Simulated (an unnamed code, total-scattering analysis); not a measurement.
**Reading the total scattering of a disordered sample**

The sample: aqueous ZnCl2 (30 H2O, 2 Zn2+ and 4 Cl-; O 31.2, H 62.5, Zn 2.1, Cl 4.2 atom %) at 330 K, fixed volume (mean pressure -1.0 GPa), ρ₀ = 0.0946 Å⁻³. The data come from ab initio molecular dynamics with the unnamed code (LDA, plane waves, PAW default files, Langevin thermostat, no spin, fixed volume, H with the mass of D). The average runs over 0.74 ps of 96 atoms, so shells between rare elements are rough. Mean temperature 347 K, largest m.s.d. 1.41 Å², energy drift -10 meV an atom (last third less first), Langevin friction 10 ps⁻¹; the first quarter of the run is discarded. Start: last frame of a classical run of this cell at the same density and temperature. So short a stretch relaxes bonds and nearest shells but still remembers its start. It is a liquid as far as so short a run tells. LDA overbinds hydrogen bonds, so O–O contacts come out short and the liquid too structured. The potential energy falls by 10 meV an atom from the first to the last third of the average, so the sample is relaxing or ordering and this is no equilibrium average.

S(Q) is the Faber–Ziman total, Σ ci cj fi fj (Sij − 1)/⟨f⟩² + 1. Below 4 Å⁻¹ the partials are summed on the cell's own reciprocal vectors (from 0.62 Å⁻¹) and folded with a Gaussian of σ = 0.14 Å⁻¹; above it they are transforms of g(r) out to 6.8 Å, tapered over the last 40 %. The fold lowers sharp peaks, and with so few vectors their positions are good to about 0.1 Å⁻¹. X-rays take neutral-atom form factors, neutrons coherent lengths (O 5.8037, H 6.6681, Zn 5.68, Cl 9.5792 fm). Hydrogen is taken as deuterium. G(r) = 4πrρ₀[g(r) − 1] carries the resolution of a Lorch-windowed transform up to 20 Å⁻¹. The patterns are simulated, not measured. LDA overbinds hydrogen bonds, so O–O contacts come out short and the liquid too structured. The potential energy falls by 10 meV an atom from the first to the last third of the average, so the sample is relaxing or ordering and this is no equilibrium average. The cell is small: beyond half the box only the part of each shell inside it is counted, and low-Q values rest on few vectors.

| Q (Å⁻¹) | X-ray | neutron |
| --- | --- | --- |
| 0.6 | -0.26 | 0.34 |
| 0.9 | 0.28 | 0.55 |
| 1.2 | 0.02 | 0.53 |
| 1.5 | 0.15 | 0.87 |
| 1.8 | 0.92 | 1.68 |
| 2.1 | 0.74 | 1.48 |
| 2.4 | 0.76 | 1.22 |
| 2.7 | 1.07 | 0.96 |
| 3.0 | 1.14 | 0.81 |
| 3.3 | 1.33 | 0.78 |
| 3.6 | 1.05 | 0.87 |
| 3.9 | 1.05 | 0.95 |
| 4.2 | 1.09 | 0.94 |
| 4.5 | 1.06 | 0.89 |
| 4.8 | 0.96 | 0.84 |
| 5.1 | 0.83 | 0.81 |
| 5.4 | 0.71 | 0.81 |
| 5.7 | 0.72 | 0.86 |
| 6.0 | 0.92 | 0.94 |
| 6.3 | 1.14 | 1.01 |
| 6.6 | 1.21 | 1.05 |
| 6.9 | 1.19 | 1.06 |
| 7.2 | 1.13 | 1.07 |
| 7.5 | 1.00 | 1.07 |
| 7.8 | 0.88 | 1.10 |
| 8.1 | 0.90 | 1.15 |
| 8.4 | 0.99 | 1.17 |
| 8.7 | 0.97 | 1.14 |
| 9.0 | 0.92 | 1.08 |
| 9.3 | 0.98 | 1.03 |
| 9.6 | 1.06 | 0.99 |
| 9.9 | 1.08 | 0.95 |
| 10.2 | 1.06 | 0.91 |
| 10.5 | 1.06 | 0.88 |
| 10.8 | 1.02 | 0.86 |
| 11.1 | 0.94 | 0.87 |
| 11.4 | 0.91 | 0.89 |
| 11.7 | 0.94 | 0.93 |
| 12.0 | 0.97 | 0.97 |

G(r):

```csv
r (Å),X-ray,neutron
0.6,-0.43,-0.72
0.7,-0.45,-0.97
0.8,-0.42,-0.16
0.9,-0.41,1.76
1.0,-0.48,2.86
1.1,-0.63,1.74
1.2,-0.86,-0.44
1.3,-1.14,-1.52
1.4,-1.38,-1.05
1.5,-1.57,-0.16
1.6,-1.83,0.27
1.7,-1.92,0.03
1.8,-1.17,-0.57
1.9,0.43,-0.85
2.0,1.79,-0.62
2.1,1.89,-0.36
2.2,0.84,-0.41
2.3,-0.32,-0.63
2.4,-0.85,-0.83
2.5,-0.75,-0.95
2.6,-0.44,-0.95
2.7,-0.32,-0.90
2.8,-0.28,-0.77
2.9,0.14,-0.44
3.0,0.86,0.06
3.1,1.13,0.47
3.2,0.65,0.62
3.3,-0.02,0.60
3.4,-0.45,0.50
3.5,-0.67,0.41
3.6,-0.73,0.41
3.7,-0.49,0.46
3.8,-0.03,0.51
3.9,0.37,0.53
4.0,0.48,0.47
4.1,0.38,0.36
4.2,0.28,0.24
4.3,0.29,0.15
4.4,0.37,0.09
4.5,0.39,0.07
4.6,0.33,0.07
4.7,0.27,0.05
4.8,0.16,-0.02
4.9,-0.11,-0.09
5.0,-0.42,-0.14
5.1,-0.49,-0.15
5.2,-0.16,-0.13
5.3,0.29,-0.09
5.4,0.37,-0.08
5.5,-0.11,-0.13
5.6,-0.89,-0.23
5.7,-1.45,-0.31
5.8,-1.29,-0.32
5.9,-0.43,-0.29
6.0,0.67,-0.23
```

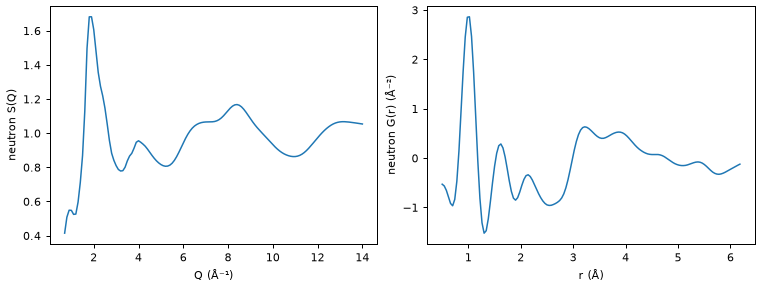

Q: Assign the low-r maxima. Which coordination numbers can be read off, and what are they?

Each pair enters with the weight ci cj fi fj (2 − δij)/⟨f⟩², taking f = Z for X-rays at Q = 0: H–H 0.02 / 0.41; O–H 0.16 / 0.36; O–O 0.31 / 0.08; O–Cl 0.18 / 0.03; O–Zn 0.16 / 0.01; H–Cl 0.04 / 0.08; Zn–Cl 0.04 / 0.00; H–Zn 0.04 / 0.02 (X-ray / neutron).

| radiation | maximum (Å) | G (Å⁻²) | pairs that make it (share of the curvature of G, each pair at the same resolution) |
| --- | --- | --- | --- |
| X-ray | 2.06 | 2.04 | O–Zn 99 % |
| X-ray | 3.08 | 1.14 | O–Cl 73 %, Zn–Cl 23 % |
| X-ray | 3.99 | 0.48 | O–Zn 82 % |
| neutron | 1.00 | 2.91 | O–H 100 % |
| neutron | 1.61 | 0.29 | H–H 86 %, O–H 14 % |
| neutron | 2.13 | -0.34 | H–H 60 %, H–Cl 30 % |
| neutron | 3.23 | 0.63 | O–H 88 %, O–Cl 12 % |

The first neutron peak is mostly one pair, so its area estimates the neighbours: ∫ r [G + 4πρ₀r] dr from 0.55 to 1.28 Å is 1.16, and times c(H)/weight = 0.625/0.358 gives 2.0 H around each O; the count from the coordinates is 2.00.

From the coordinates:

| pair | first peak (Å) | g there | first minimum (Å) | g there | neighbours | kind |
| --- | --- | --- | --- | --- | --- | --- |
| O–H | 1.00 | 26.0 | 1.28 | 0.10 | 2.0 H per O, 1.0 O per H | within molecules |
| H–H | 1.61 | 3.0 | 1.84 | 0.47 | 1.0 | within molecules |
| O–Zn | 1.97 | 10.3 | 2.96 | 0.03 | 0.3 Zn per O, 4.4 O per Zn | between molecules |
| H–Cl | 2.08 | 2.6 | 2.80 | 0.23 | 0.3 Cl per H, 4.1 H per Cl | between molecules |
| O–O | 2.67 | 3.0 | 3.30 | 0.66 | 3.9 | between molecules |
| O–Cl | 3.08 | 3.4 | 3.70 | 0.89 | 0.8 Cl per O, 6.3 O per Cl | between molecules |

Distances within molecules give the sharpest pair functions, and with hydrogen they rule the neutron S(Q) at high Q: O–H 1.00 Å and H–H 1.61 Å (first peaks only). Between molecules or ions, shells with a clear end include O–Zn at 1.97 Å (0.3 Zn per O, 4.4 O per Zn). Zn holds 4.4 O and 0.6 Cl in its first shell, 5.0 in all; contact pairs exchange slowly and may come from the start. On the last frame 98 % of the H on O, N or F point at an acceptor of another molecule or at an anion within hydrogen-bond range (2.35 Å to O, N, F; 2.85 Å to Cl, Br, I).

Measured cost: 54 min on 4 threads of Arm Neoverse V2, shared host (unnamed code, dynamics of 984 steps, LDA, ZnH30Cl2O15, 96 atoms, k-mesh 1×1×1, cutoff 420 eV).

[Logs are printed without paths, hosts, clocks, repeated set-up lines and the standing remarks that a program may print on its own settings, such as how far it seeks lower states.]
